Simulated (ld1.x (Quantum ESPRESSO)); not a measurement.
# Antimony: generating and testing a TM potential

Task: generate the file, and judge it by its errors in other configurations, its logarithmic derivatives, its ghosts and its cutoff.

Program: ld1.x (Quantum ESPRESSO) 7.5. Reference atom: PBE, scalar-relativistic, spherical and spin-unpolarised. All values are calculated.

15 further runs of the same task are left out: 12 that didn't finish, 3 set aside as unsound or not needed.

## Step 1: Settings

The settings as typed:

```
element                 : antimony (Sb, Z = 51)
type                    : norm-conserving Troullier–Martins (Kleinman–Bylander form)
frozen core             : [Kr]
valence charge          : 15
reference configuration : 4d10 5s2 5p3
partial waves           : 5s (bound): rc 1.50 bohr; 5p (bound): rc 1.95 bohr; 4d (bound): rc 1.55 bohr
local potential         : the d channel
core correction         : not asked for
```

The nodes and maxima of the atom's own shells, from an earlier all-electron run, set the scale for the radii.

All-electron outer shells of the reference configuration (PBE, scalar-relativistic, ld1.x):

```json
{"shell": "4s", "level (eV)": "-148.83", "outermost node (bohr)": "0.39", "outermost maximum (bohr)": "0.73"}
{"shell": "4p", "level (eV)": "-101.79", "outermost node (bohr)": "0.39", "outermost maximum (bohr)": "0.76"}
{"shell": "4d", "level (eV)": "-33.51", "outermost node (bohr)": "0.38", "outermost maximum (bohr)": "0.84"}
{"shell": "5s", "level (eV)": "-12.83", "outermost node (bohr)": "0.95", "outermost maximum (bohr)": "1.90"}
{"shell": "5p", "level (eV)": "-4.83", "outermost node (bohr)": "1.04", "outermost maximum (bohr)": "2.35"}
```

## Step 2: The generation run

Contents of Sb.in:

```
 &input
   title='Sb', zed=51., rel=1, dft='PBE', iswitch=3,
   config='[Kr] 4d10 5s2 5p3',
   nld=3, rlderiv=2.15, eminld=-4.0, emaxld=5.0, deld=0.02
 /
 &inputp
   pseudotype=2, tm=.true., lloc=2,
   nlcc=.false.,
   file_pseudopw='Sb.UPF', file_wfcaegen='ae.wfc', file_wfcncgen='nc.wfc', file_beta='beta', file_chi='chi'
 /
3
5S  1  0   2.00   0.00  1.50  1.50  0.0
5P  2  1   3.00   0.00  1.95  1.95  0.0
4D  3  2  10.00   0.00  1.55  1.55  0.0
 &test
   configts(1)='4d10 5s2 5p3'
 /
```

Run with:

```console
$ ld1.x < Sb.in > Sb.out
```

The output, Sb.out (without the banner and most projector matrices):

```text
     Program LD1 v.7.5
     --------------------------- All-electron run ----------------------------

     Sb
     scalar relativistic calculation

     atomic number is 51.00
     dft =PBE   lsd =0 sic =0 latt =0  beta=0.20 tr2=1.0E-14
     Exchange-correlation= PBE
                           (   1   4   3   4   0   0   0)
     mesh =1243 r(mesh) =  98.80758 a.u. xmin = -7.00 dx = 0.01250
     1 Ry =  13.60569312 eV, c = 137.03599908

     n l     nl                  e(Ry)          e(Ha)          e(eV)
     1 0     1S 1( 2.00)     -2227.4355     -1113.7177    -30305.8032
     2 0     2S 1( 2.00)      -338.9497      -169.4749     -4611.6462
     2 1     2P 1( 6.00)      -304.2841      -152.1420     -4139.9956
     3 0     3S 1( 2.00)       -66.4523       -33.2262      -904.1302
     3 1     3P 1( 6.00)       -55.1533       -27.5766      -750.3986
     4 0     4S 1( 2.00)       -10.9391        -5.4696      -148.8341
     4 1     4P 1( 6.00)        -7.4812        -3.7406      -101.7871
     3 2     3D 1(10.00)       -37.9157       -18.9579      -515.8696
     4 2     4D 1(10.00)        -2.4628        -1.2314       -33.5079
     5 0     5S 1( 2.00)        -0.9430        -0.4715       -12.8305
     5 1     5P 1( 3.00)        -0.3548        -0.1774        -4.8278

     final scf error:  9.3E-15 reached in  25 iterations

     Etot =  -12962.908074 Ry,   -6481.454037 Ha, -176369.349231 eV

     Ekin =   13558.029935 Ry,    6779.014967 Ha,  184466.394641 eV
     Encl =  -31351.634012 Ry,  -15675.817006 Ha, -426560.711266 eV
     Eh   =    5170.905808 Ry,    2585.452904 Ha,   70353.757593 eV
     Exc  =    -340.209805 Ry,    -170.104902 Ha,   -4628.790199 eV

     normalization and overlap integrals

     s(1S/1S) =  1.000000  <r> =   0.0284  <r2> =    0.0011  r(max) =   0.0184
     s(2S/2S) =  1.000000  <r> =   0.1226  <r2> =    0.0177  r(max) =   0.1034
     s(2P/2P) =  1.000000  <r> =   0.1071  <r2> =    0.0140  r(max) =   0.0826
     s(3S/3S) =  1.000000  <r> =   0.3305  <r2> =    0.1249  r(max) =   0.2991
     s(3P/3P) =  1.000000  <r> =   0.3288  <r2> =    0.1254  r(max) =   0.2918
     s(4S/4S) =  1.000000  <r> =   0.7908  <r2> =    0.7072  r(max) =   0.7266
     s(4P/4P) =  1.000000  <r> =   0.8523  <r2> =    0.8293  r(max) =   0.7639
     s(3D/3D) =  1.000000  <r> =   0.3054  <r2> =    0.1106  r(max) =   0.2449
     s(4D/4D) =  1.000000  <r> =   1.0302  <r2> =    1.2548  r(max) =   0.8442
     s(5S/5S) =  1.000000  <r> =   2.2266  <r2> =    5.6485  r(max) =   1.9025
     s(5P/5P) =  1.000000  <r> =   2.9196  <r2> =    9.9411  r(max) =   2.3530

     ------------------------ End of All-electron run ------------------------

     --------------------- Generating NC pseudopotential ---------------------

      Generating local pot.: lloc=2, matching radius rcloc =   1.5500

      Wfc   5S  rcut= 1.482  Using Troullier-Martins method

      Wfc   5P  rcut= 1.951  Using Troullier-Martins method

     ------------------- End of pseudopotential generation -------------------

     [... the all-electron block is printed once more ...]


     Computing logarithmic derivative in   2.14244
     Computing logarithmic derivative in   2.14244
     Computing the partial wave expansion
     R is outside the sphere for l=    0 j= 0.00
     R is outside the sphere for l=    1 j= 0.00
       no projector for channel:   2

     ---------------------- Testing the pseudopotential ----------------------

     Sb
     scalar relativistic calculation

     atomic number is 51.00   valence charge is 15.00
     dft =PBE   lsd =0 sic =0 latt =0  beta=0.20 tr2=1.0E-14
     mesh =1243 r(mesh) =  98.80758 xmin = -7.00 dx = 0.01250

     n l     nl             e AE (Ry)        e PS (Ry)    De AE-PS (Ry)
     3 2     4D   1(10.00)       -2.46278       -2.46279        0.00001
     1 0     5S   1( 2.00)       -0.94302       -0.94302       -0.00001
     2 1     5P   1( 3.00)       -0.35484       -0.35484       -0.00000

     eps = 2.4E-15  iter = 22

     Etot =  -12962.908074 Ry,   -6481.454037 Ha, -176369.349231 eV
     Etotps =  -160.579855 Ry,     -80.289927 Ha,   -2184.800224 eV

     Ekin =     113.242286 Ry,      56.621143 Ha,    1540.739798 eV
     Encl =    -398.271764 Ry,    -199.135882 Ha,   -5418.763396 eV
     Ehrt =     138.403250 Ry,      69.201625 Ha,    1883.072147 eV
     Ecxc =     -18.039005 Ry,      -9.019503 Ha,    -245.433167 eV
     Epseu=       4.085378 Ry,       2.042689 Ha,      55.584394 eV

     ---------------------- End of pseudopotential test ----------------------
```

Run time: 1.6 s. Hardware: 1 thread of Neoverse-V1, shared host. (Generation and the later configuration tests together.)

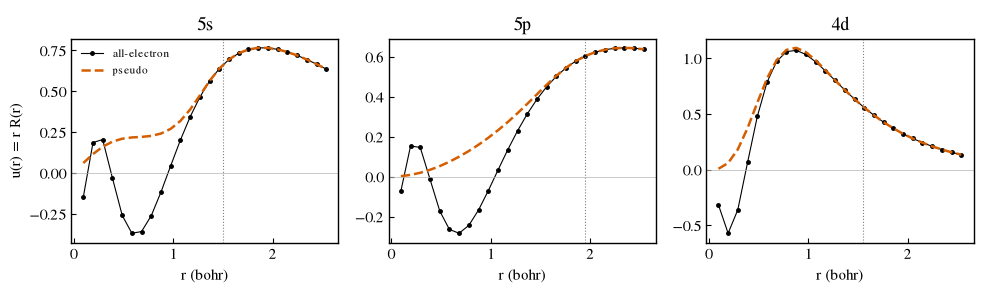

Bound waves of the atom and their pseudo partners (5s, 5p, 4d), with the matching radii dotted. The curves join 26 sampled radii, too few to resolve the innermost nodes.

## Step 3: Configuration tests

Contents of Sb.test.in:

```
 &input
   title='Sb', zed=51., rel=1, dft='PBE', iswitch=2,
   config='[Kr] 4d10 5s2 5p3'
 /
 &test
   file_pseudo='Sb.UPF', nconf=8,
   configts(1)='4d10 5s2 5p3',
   configts(2)='4d10 5s2 5p2',
   configts(3)='4d10 5s2 5p1',
   configts(4)='4d10 5s2 5p0',
   configts(5)='4d10 5s1 5p4',
   configts(6)='4d10 5s2 5p2.5',
   configts(7)='4d10 5s2 5p3.3',
   configts(8)='4d9 5s2 5p4'
 /
```

Run with:

```console
$ ld1.x < Sb.test.in > Sb.test.out
```

Sb.test.out, the pseudopotential blocks:

```text
     ---------------------- Testing the pseudopotential ----------------------

     Sb
     scalar relativistic calculation

     atomic number is 51.00   valence charge is 15.00
     dft =PBE   lsd =0 sic =0 latt =0  beta=0.20 tr2=1.0E-14
     mesh =1243 r(mesh) =  98.80758 xmin = -7.00 dx = 0.01250

     n l     nl             e AE (Ry)        e PS (Ry)    De AE-PS (Ry)
     3 2     4D   1(10.00)       -2.46278       -2.46279        0.00001
     1 0     5S   1( 2.00)       -0.94302       -0.94302       -0.00001
     2 1     5P   1( 3.00)       -0.35484       -0.35484       -0.00000

     eps = 2.3E-15  iter = 22

     Etot =  -12962.908074 Ry,   -6481.454037 Ha, -176369.349231 eV
     Etotps =  -160.579855 Ry,     -80.289927 Ha,   -2184.800224 eV

     Ekin =     113.242286 Ry,      56.621143 Ha,    1540.739797 eV
     Encl =    -398.271764 Ry,    -199.135882 Ha,   -5418.763396 eV
     Ehrt =     138.403250 Ry,      69.201625 Ha,    1883.072147 eV
     Ecxc =     -18.039005 Ry,      -9.019503 Ha,    -245.433167 eV
     Epseu=       4.085378 Ry,       2.042689 Ha,      55.584394 eV

     ---------------------- End of pseudopotential test ----------------------

     ---------------------- Testing the pseudopotential ----------------------

     Sb
     scalar relativistic calculation

     atomic number is 51.00   valence charge is 15.00
     dft =PBE   lsd =0 sic =0 latt =0  beta=0.20 tr2=1.0E-14
     mesh =1243 r(mesh) =  98.80758 xmin = -7.00 dx = 0.01250

     n l     nl             e AE (Ry)        e PS (Ry)    De AE-PS (Ry)
     3 2     4D   1(10.00)       -3.08747       -3.08425       -0.00322
     1 0     5S   1( 2.00)       -1.51689       -1.51658       -0.00032
     2 1     5P   1( 2.00)       -0.88146       -0.88140       -0.00005

     eps = 3.1E-15  iter = 22

     Etot =  -12962.296789 Ry,   -6481.148394 Ha, -176361.032276 eV
     Etotps =  -159.968437 Ry,     -79.984219 Ha,   -2176.481464 eV
     dEtot_ae =       0.611285 Ry
     dEtot_ps =       0.611418 Ry,   Delta E=      -0.000133 Ry

     Ekin =     113.019100 Ry,      56.509550 Ha,    1537.703191 eV
     Encl =    -389.016920 Ry,    -194.508460 Ha,   -5292.844835 eV
     Ehrt =     129.588059 Ry,      64.794030 Ha,    1763.135366 eV
     Ecxc =     -17.579359 Ry,      -8.789679 Ha,    -239.179362 eV
     Epseu=       4.020683 Ry,       2.010341 Ha,      54.704176 eV

     ---------------------- End of pseudopotential test ----------------------

     ---------------------- Testing the pseudopotential ----------------------

     Sb
     scalar relativistic calculation

     atomic number is 51.00   valence charge is 15.00
     dft =PBE   lsd =0 sic =0 latt =0  beta=0.20 tr2=1.0E-14
     mesh =1243 r(mesh) =  98.80758 xmin = -7.00 dx = 0.01250

     n l     nl             e AE (Ry)        e PS (Ry)    De AE-PS (Ry)
     3 2     4D   1(10.00)       -3.81151       -3.80238       -0.00914  !
     1 0     5S   1( 2.00)       -2.16204       -2.16086       -0.00118
     2 1     5P   1( 1.00)       -1.47592       -1.47546       -0.00046

     eps = 9.3E-15  iter = 19

     Etot =  -12961.123165 Ry,   -6480.561582 Ha, -176345.064311 eV
     Etotps =  -158.794727 Ry,     -79.397363 Ha,   -2160.512324 eV
     dEtot_ae =       1.784909 Ry
     dEtot_ps =       1.785128 Ry,   Delta E=      -0.000219 Ry

     Ekin =     112.716995 Ry,      56.358498 Ha,    1533.592845 eV
     Encl =    -378.350483 Ry,    -189.175242 Ha,   -5147.720567 eV
     Ehrt =     120.066576 Ry,      60.033288 Ha,    1633.588987 eV
     Ecxc =     -17.055790 Ry,      -8.527895 Ha,    -232.055839 eV
     Epseu=       3.827975 Ry,       1.913987 Ha,      52.082250 eV

     ---------------------- End of pseudopotential test ----------------------

     ---------------------- Testing the pseudopotential ----------------------

     Sb
     scalar relativistic calculation

     atomic number is 51.00   valence charge is 15.00
     dft =PBE   lsd =0 sic =0 latt =0  beta=0.20 tr2=1.0E-14
     mesh =1243 r(mesh) =  98.80758 xmin = -7.00 dx = 0.01250

     n l     nl             e AE (Ry)        e PS (Ry)    De AE-PS (Ry)
     3 2     4D   1(10.00)       -4.61393       -4.59548       -0.01844  !
     1 0     5S   1( 2.00)       -2.85948       -2.85598       -0.00349
     2 1     5P   1( 0.00)       -2.12122       -2.11911       -0.00211

     eps = 9.8E-15  iter = 15

     Etot =  -12959.328843 Ry,   -6479.664422 Ha, -176320.651321 eV
     Etotps =  -157.001060 Ry,     -78.500530 Ha,   -2136.108246 eV
     dEtot_ae =       3.579230 Ry
     dEtot_ps =       3.578794 Ry,   Delta E=       0.000436 Ry

     Ekin =     112.364173 Ry,      56.182087 Ha,    1528.792456 eV
     Encl =    -366.597446 Ry,    -183.298723 Ha,   -4987.812348 eV
     Ehrt =     110.253138 Ry,      55.126569 Ha,    1500.070358 eV
     Ecxc =     -16.503469 Ry,      -8.251734 Ha,    -224.541133 eV
     Epseu=       3.482544 Ry,       1.741272 Ha,      47.382420 eV

     ---------------------- End of pseudopotential test ----------------------

     ---------------------- Testing the pseudopotential ----------------------

     Sb
     scalar relativistic calculation

     atomic number is 51.00   valence charge is 15.00
     dft =PBE   lsd =0 sic =0 latt =0  beta=0.20 tr2=1.0E-14
     mesh =1243 r(mesh) =  98.80758 xmin = -7.00 dx = 0.01250

     n l     nl             e AE (Ry)        e PS (Ry)    De AE-PS (Ry)
     3 2     4D   1(10.00)       -2.56549       -2.57182        0.00633  !
     1 0     5S   1( 1.00)       -1.00144       -1.00172        0.00028
     2 1     5P   1( 4.00)       -0.39734       -0.39720       -0.00014

     eps = 3.3E-15  iter = 26

     Etot =  -12962.311861 Ry,   -6481.155930 Ha, -176361.237344 eV
     Etotps =  -159.983395 Ry,     -79.991698 Ha,   -2176.684978 eV
     dEtot_ae =       0.596213 Ry
     dEtot_ps =       0.596460 Ry,   Delta E=      -0.000247 Ry

     Ekin =     113.928729 Ry,      56.964364 Ha,    1550.079318 eV
     Encl =    -396.398245 Ry,    -198.199122 Ha,   -5393.272871 eV
     Ehrt =     137.040286 Ry,      68.520143 Ha,    1864.528078 eV
     Ecxc =     -17.931976 Ry,      -8.965988 Ha,    -243.976964 eV
     Epseu=       3.377811 Ry,       1.688906 Ha,      45.957461 eV

     ---------------------- End of pseudopotential test ----------------------

     ---------------------- Testing the pseudopotential ----------------------

     Sb
     scalar relativistic calculation

     atomic number is 51.00   valence charge is 15.00
     dft =PBE   lsd =0 sic =0 latt =0  beta=0.20 tr2=1.0E-14
     mesh =1243 r(mesh) =  98.80758 xmin = -7.00 dx = 0.01250

     n l     nl             e AE (Ry)        e PS (Ry)    De AE-PS (Ry)
     3 2     4D   1(10.00)       -2.76079       -2.75948       -0.00131
     1 0     5S   1( 2.00)       -1.21927       -1.21915       -0.00012
     2 1     5P   1( 2.50)       -0.60809       -0.60808       -0.00001

     eps = 4.7E-15  iter = 22

     Etot =  -12962.668324 Ry,   -6481.334162 Ha, -176366.087274 eV
     Etotps =  -160.340054 Ry,     -80.170027 Ha,   -2181.537569 eV
     dEtot_ae =       0.239749 Ry
     dEtot_ps =       0.239801 Ry,   Delta E=      -0.000051 Ry

     Ekin =     113.142642 Ry,      56.571321 Ha,    1539.384067 eV
     Encl =    -393.850143 Ry,    -196.925071 Ha,   -5358.604181 eV
     Ehrt =     134.120299 Ry,      67.060149 Ha,    1824.799623 eV
     Ecxc =     -17.819923 Ry,      -8.909961 Ha,    -242.452404 eV
     Epseu=       4.067071 Ry,       2.033536 Ha,      55.335325 eV

     ---------------------- End of pseudopotential test ----------------------

     ---------------------- Testing the pseudopotential ----------------------

     Sb
     scalar relativistic calculation

     atomic number is 51.00   valence charge is 15.00
     dft =PBE   lsd =0 sic =0 latt =0  beta=0.20 tr2=1.0E-14
     mesh =1243 r(mesh) =  98.80758 xmin = -7.00 dx = 0.01250

     n l     nl             e AE (Ry)        e PS (Ry)    De AE-PS (Ry)
     3 2     4D   1(10.00)       -2.30040       -2.30093        0.00053
     1 0     5S   1( 2.00)       -0.79002       -0.79006        0.00004
     2 1     5P   1( 3.30)       -0.21468       -0.21468       -0.00000

     eps = 8.0E-16  iter = 22

     Etot =  -12962.993236 Ry,   -6481.496618 Ha, -176370.507929 eV
     Etotps =  -160.665034 Ry,     -80.332517 Ha,   -2185.959154 eV
     dEtot_ae =      -0.085163 Ry
     dEtot_ps =      -0.085180 Ry,   Delta E=       0.000017 Ry

     Ekin =     113.288263 Ry,      56.644132 Ha,    1541.365344 eV
     Encl =    -400.687283 Ry,    -200.343642 Ha,   -5451.628212 eV
     Ehrt =     140.805646 Ry,      70.402823 Ha,    1915.758406 eV
     Ecxc =     -18.156858 Ry,      -9.078429 Ha,    -247.036638 eV
     Epseu=       4.085198 Ry,       2.042599 Ha,      55.581946 eV

     ---------------------- End of pseudopotential test ----------------------

     ---------------------- Testing the pseudopotential ----------------------

     Sb
     scalar relativistic calculation

     atomic number is 51.00   valence charge is 15.00
     dft =PBE   lsd =0 sic =0 latt =0  beta=0.20 tr2=1.0E-14
     mesh =1243 r(mesh) =  98.80758 xmin = -7.00 dx = 0.01250

     n l     nl             e AE (Ry)        e PS (Ry)    De AE-PS (Ry)
     3 2     4D   1( 9.00)       -2.90153       -2.93768        0.03615  !
     1 0     5S   1( 2.00)       -1.08080       -1.08658        0.00578  !
     2 1     5P   1( 4.00)       -0.43355       -0.43099       -0.00256

     eps = 6.5E-15  iter = 26

     Etot =  -12960.620788 Ry,   -6480.310394 Ha, -176338.229124 eV
     Etotps =  -158.273610 Ry,     -79.136805 Ha,   -2153.422165 eV
     dEtot_ae =       2.287286 Ry
     dEtot_ps =       2.306245 Ry,   Delta E=      -0.018959 Ry

     Ekin =     107.411337 Ry,      53.705669 Ha,    1461.405689 eV
     Encl =    -386.828809 Ry,    -193.414405 Ha,   -5263.074070 eV
     Ehrt =     133.134985 Ry,      66.567492 Ha,    1811.393744 eV
     Ecxc =     -17.352640 Ry,      -8.676320 Ha,    -236.094701 eV
     Epseu=       5.361518 Ry,       2.680759 Ha,      72.947172 eV

     ---------------------- End of pseudopotential test ----------------------
```

The tests as a table, with energies relative to 4d10 5s2 5p3.

```tsv
valence configuration	charge	ΔE all-electron (eV)	error AE − PS (meV)
4d10 5s2 5p2	+1	8.317	-1.8
4d10 5s2 5p1	+2	24.285	-3.0
4d10 5s2 5p0	+3	48.698	+5.9
4d10 5s1 5p4	0	8.112	-3.4
4d10 5s2 5p2.5	+0.5	3.262	-0.7
4d10 5s2 5p3.3	-0.3	-1.159	+0.2
4d9 5s2 5p4	0	31.120	-258
```

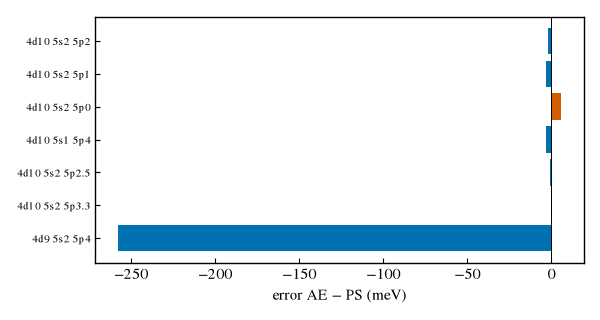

Error of the potential in each test configuration.

## Step 4: Does it scatter like the atom?

Taken from the files of the generation run. The phase is arctan(r·u′/u) with u = r·R, unwrapped, with energies in Ry. A pole is an energy at which the radial function vanishes at the test radius. The pseudo phase is shifted by a multiple of π to meet the all-electron one at the reference energy. Levels narrower than the energy grid can be missing from the poles. The last column is the largest difference on the grid between −1 and +1 Ry.

```tsv
channel	radius (bohr)	reference (Ry)	poles AE	poles PS	window around the reference with phases within 0.05 rad (Ry)	largest difference near zero (rad)
s	2.14	-0.94	2.07	1.88	below 3.5	0.007
p	2.14	-0.35	3.82	3.58	above -3.9	0.004
d	2.14	-2.46	-2.26	-2.26	below 1.7	0.012
```

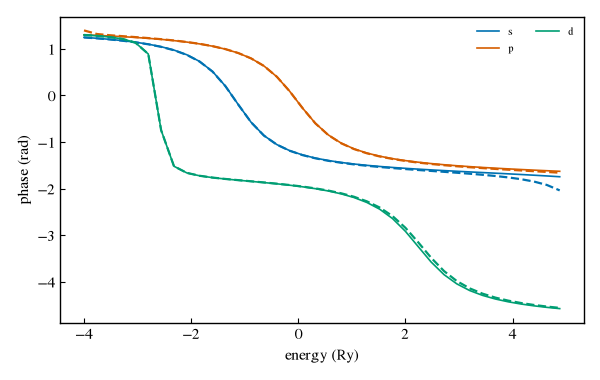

All-electron (solid) and pseudo (dashed) phases against energy.

## Step 5: Plane-wave convergence, by spherical Bessel functions

This step uses the generator's waves and projectors in a separate script. Basis: spherical Bessel functions vanishing at 20 bohr, q² up to the cutoff; potential fixed at the reference.

All-electron valence levels (Ry): 5s -0.9430, 5p -0.3548, 4d -2.4628. The lowest levels of each channel (Ry) by cutoff; the last column sums, over occupied levels, occupation times the distance from the level at 400 Ry. A positive value at high cutoff is not a bound level.

| cutoff (Ry) | s #1 | s #2 | p #1 | p #2 | d #1 | f #1 | Σ f·Δε (mRy) |
| --- | --- | --- | --- | --- | --- | --- | --- |
| 8 | -0.9934 | -0.0362 | -0.3482 | 0.0235 | -0.0711 | 0.1093 | 24037.4 |
| 15 | -2.4976 | -0.5657 | -0.3549 | 0.0233 | -0.4788 | 0.1093 | 20595.0 |
| 30 | -8.4566 | -0.9273 | -2.4375 | -0.3546 | -1.6141 | 0.1093 | 8518.6 |
| 45 | -9.6176 | -0.9388 | -3.7734 | -0.3547 | -2.2412 | 0.1093 | 2224.8 |
| 60 | -9.7028 | -0.9409 | -4.0328 | -0.3548 | -2.4273 | 0.1093 | 358.9 |
| 90 | -9.7047 | -0.9419 | -4.1021 | -0.3548 | -2.4624 | 0.1093 | 5.7 |
| 140 | -9.7058 | -0.9427 | -4.1038 | -0.3548 | -2.4627 | 0.1093 | 1.4 |
| 160 | -9.7069 | -0.9429 | -4.1039 | -0.3548 | -2.4628 | 0.1093 | 0.6 |
| 200 | -9.7073 | -0.9429 | -4.1040 | -0.3548 | -2.4628 | 0.1093 | 0.2 |
| 400 | -9.7075 | -0.9430 | -4.1040 | -0.3548 | -2.4628 | 0.1093 | 0.0 |

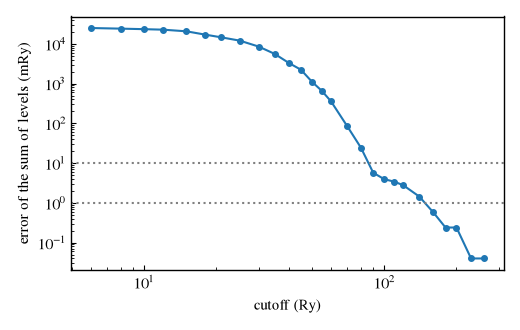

Occupation-weighted error of the valence levels against the cutoff; the dotted lines mark 10 and 1 mRy.

The sum stays within 10 mRy from 90 Ry and within 1 mRy from 160 Ry. The sum leaves out empty levels, which can need more. Ghost test: ghost states, bound below the all-electron valence or empty levels of the same l: s at -132.1 eV, p at -55.8 eV.

## Step 6: What came out

```
                                                quantity                            value
               cutoffs for 10 and 1 mRy, occupied levels                 90 Ry and 160 Ry
                                            bound ghosts  s at -132.08 eV, p at -55.84 eV
                            largest test error (AE − PS)        -258 meV, for 4d9 5s2 5p4
largest phase difference near zero energy, channels read                        0.012 rad
```

In words: A bound ghost (s, p) makes it unfit for use: electrons can fall into a state that the atom doesn't have. By total energies transferability is poor: the largest error is 258 meV on 31.1 eV, for 4d9 5s2 5p4. By its cutoff, 90 Ry for the looser tolerance, it is hard. Near zero energy the phases of the channels with partial waves agree within 0.012 rad.
